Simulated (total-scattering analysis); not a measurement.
# Partial pair functions of liquid Cu₄₉Zr₅₁

The sample is liquid Cu₄₉Zr₅₁ at 1210 K, 600 atoms in a periodic box. The method: classical molecular dynamics, Finnis-Sinclair Cu-Zr potential (Mendelev, file CuZr_mm.eam.fs of the LAMMPS distribution). The density is 6.92 g/cm³. All curves are averages over 8.0 ps. How it was made: 600 atoms placed at random at 6.71 g/cm³, melted at 2870 K for 8 ps, cooled at 100 K/ps. Whether it lies above its melting point isn't tested.

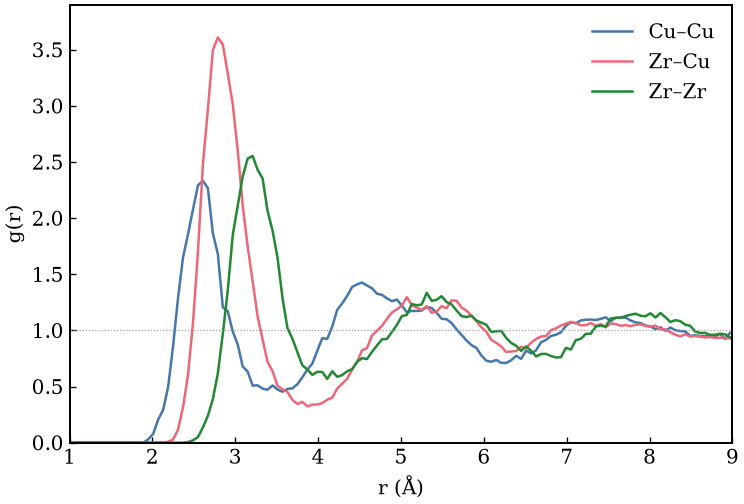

The Cu–Cu curve has its first peak at 2.61 Å and its first minimum at 3.58 Å. Counting up to there gives 4.14 Cu atoms around each Cu. g(r) doesn't fall to zero there (it stays at 0.47), so the count depends somewhat on where the shell is taken to end. At larger r the curves settle towards 1, since the order is only local. Where g is still large at the end of a shell, the count depends much on where that end is set.

| pair a–b | first peak (Å) | end of the first shell (Å) | g there | b around a | a around b |
| --- | --- | --- | --- | --- | --- |
| Cu–Cu | 2.61 | 3.58 | 0.47 | 4.14 | 4.14 |
| Zr–Cu | 2.79 | 3.92 | 0.33 | 7.04 | 7.28 |
| Zr–Zr | 3.14 | 4.18 | 0.60 | 7.77 | 7.77 |

Values given without a source come from calculations.

Cost of the run (LAMMPS, dynamics of 37438 steps in all, Zr61Cu59, 600 atoms): 86 s of wall time on 1 thread of Arm Neoverse V1, shared host.
